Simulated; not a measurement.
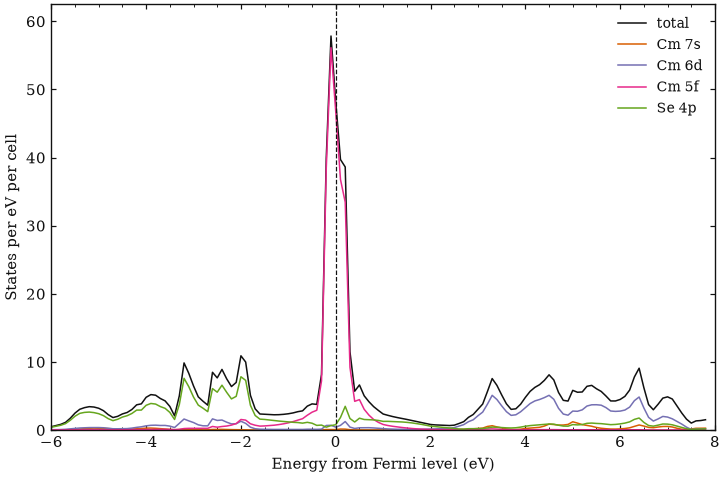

Density of states. Energies are counted from the Fermi level. The partial curves are projected on Löwdin-orthogonalised atomic shells.

Calculation on CmSe₂, space group P4/nmm (No. 129), 6 atoms in the cell, UAs2 type.

Level of theory: DFT PBE, scalar-relativistic, plane waves, PAW, no spin polarisation, 4×4×2 k mesh, 420 eV cutoff.

**Metal or insulator, and how many states lie at the Fermi level?**

It is a metal. The density of states at the Fermi level isn't well fixed here: it changes fast, and within 0.3 eV it runs from 8.2 to 58 per eV and cell.

**Where is the tallest peak in the window, and which states make it?**

The tallest peak in the window is at −0.1 eV; by projected weight it is Cm 5f almost alone.

**Where is the centre of the Cm 5f band?**

Over the range shown, the centre of the Cm 5f weight lies 0.1 eV below the Fermi level, and about 55 % of the shell is filled.

The open f shell carries no moment in this run, so this isn't likely the ground state. The atoms aren't at rest in this cell (largest force 0.3 eV/Å), so the relaxed material can differ. The cell is at −5 GPa in this functional. Spin-orbit coupling is left out, which matters for Cm.

The PBE single point behind this (6 atoms in its input) took 2.4 s of wall time on 8 threads of Arm Neoverse V1, with a peak memory of 0.79 GiB. The command was `dft run input.yaml --threads 8 --pin off --max-ram 12288MiB --backend cpu --events-out ev --progress --plain --runs-dir out`. The host was shared, and the program was a development build.
